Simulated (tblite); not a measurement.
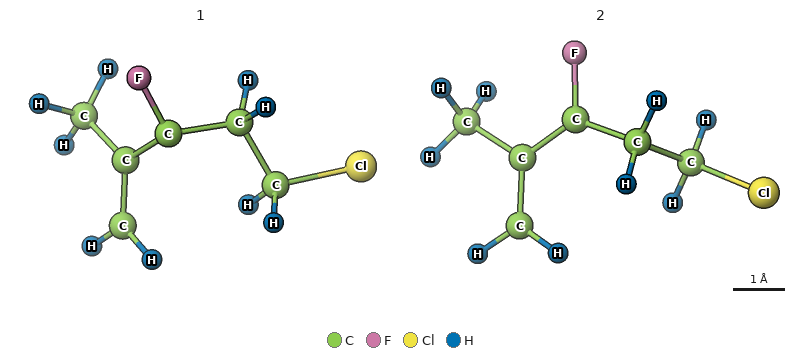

Two geometries of C$_{6}$H$_{9}$ClF (multiplicity 2), drawn at one scale. One is the start of a relaxation, the other its converged end. The picture is a ball-and-stick view, seen at a tilt.

These are results of GFN2-xTB geometry optimisation, gas phase in tblite, not measurements. 

### Which one is relaxed?

Structure 2 is the relaxed one. The largest move after the best rigid fit is that of an H atom, 2.05 Å. Largest moves by element: H 2.05 Å, F 1.82 Å, Cl 1.12 Å, C 0.81 Å. Some distances before and after: C–C 1.495 → 1.389 Å, C–H 1.136 → 1.090 Å, C–F 1.389 → 1.357 Å, C–C 1.337 → 1.369 Å. Bond angles that change, for instance: C–C–C 115.1° → 128.7°, C–C–F 110.5° → 117.6°, C–C–H 103.4° → 110.1°. Over 142 geometry steps the energy falls by 104.6 kJ/mol.

Time and hardware: the GFN2-xTB geometry optimisation behind this (17 atoms in its input) needed 1.1 s of wall time on one thread of Arm Neoverse V1, with a peak memory of 0.17 GiB. The host was shared with other jobs.
